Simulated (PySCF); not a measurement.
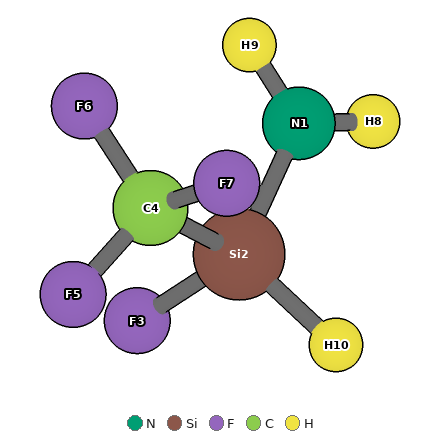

CH₃F₄NSi, SMILES N[Si@H](F)C(F)(F)F. Vertical core-electron binding energies by ΔSCF (HF, pcX-2 on the ionised atom, pcseg-1 elsewhere, spin-free X2C; PySCF, at a PBE0-D3(BJ)/def2-SVP geometry (no frequency check)), gas phase, against the vacuum level. One atom of each kind was ionised; within a panel, areas follow the number of like atoms and 2j + 1 (2p levels are split by first-order spin-orbit coupling, an approximation), each panel is scaled alone, Gaussians of 0.6 eV full width. Only the regions named are shown. Lines closer than the width merge in the curve.

> Predict the Si 2p, F 1s and N 1s photoelectron lines.

| level | atoms | binding energy (eV) |
| --- | --- | --- |
| Si 2p1/2 | Si2 | 109.3 |
| Si 2p3/2 | Si2 | 108.7 |
| F 1s | F5, F6, F7 | 693.3 |
| F 1s | F3 | 691.9 |
| N 1s | N1 | 405.5 |

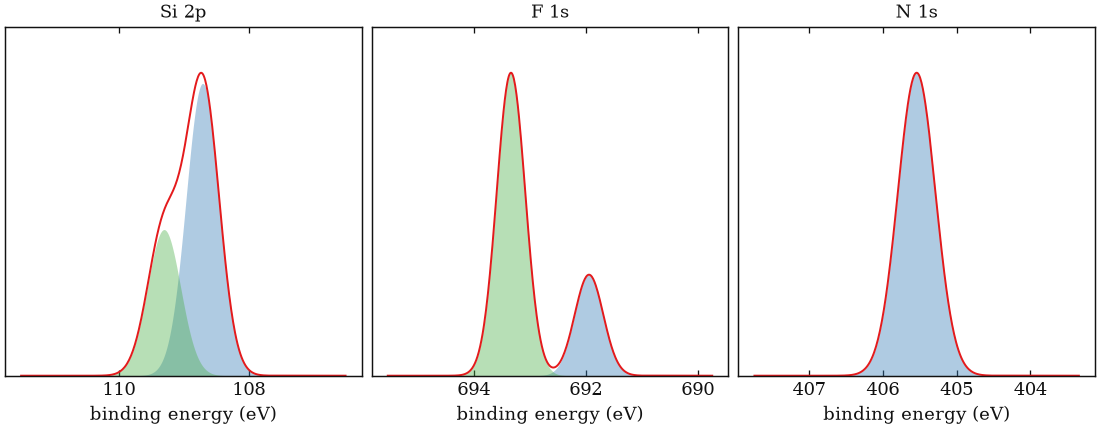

Run time: the PySCF run behind this (10 atoms in its input) took 31 s on one thread of Arm Neoverse V1, with a peak memory of 0.59 GiB. The host was shared with other jobs.
